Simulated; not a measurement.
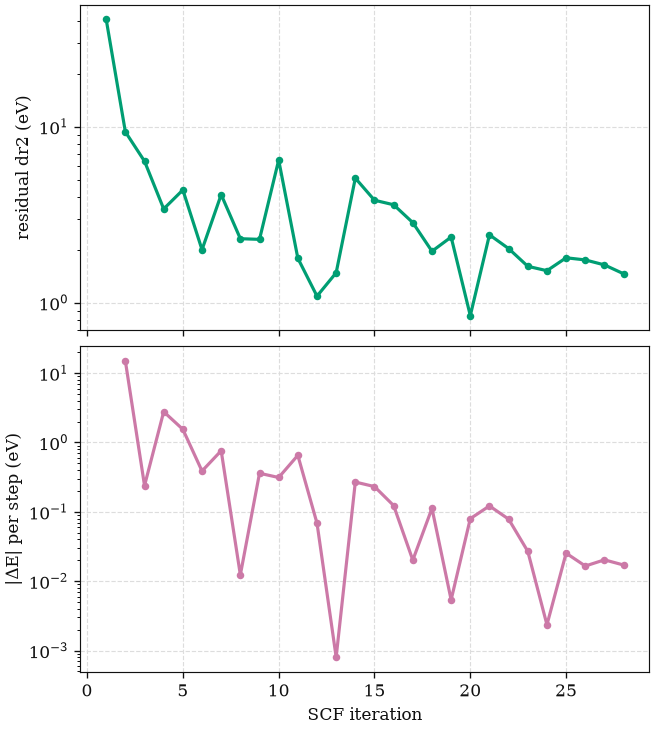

Figure. SCF iterations of a calculation: density residual dr2, step-to-step change of the Harris–Foulkes energy. The run: C₃H₉Eu (13 atoms in the cell), by the program, DFT PBE+U, spin-orbit coupling, plane waves, PAW, molecule in a box; cutoff 420 eV, 1×1×1 k-mesh, Gaussian smearing of 0.01 eV, U = 5 eV on Eu f.

It did not finish: the time limit cut it off after 28 iterations. The residual stalls around 2 from about step 4 on. The program keeps the magnetisation out of the quasi-Newton mixer until iteration 9 and then restarts the mixer with it. The residual starts near 40 and ends near 1.5 eV.

Timing: the run behind this was stopped at its time limit after 2.6 min of wall time on 2 threads of Intel Xeon 6975P-C (Granite Rapids). Shared host; development build.
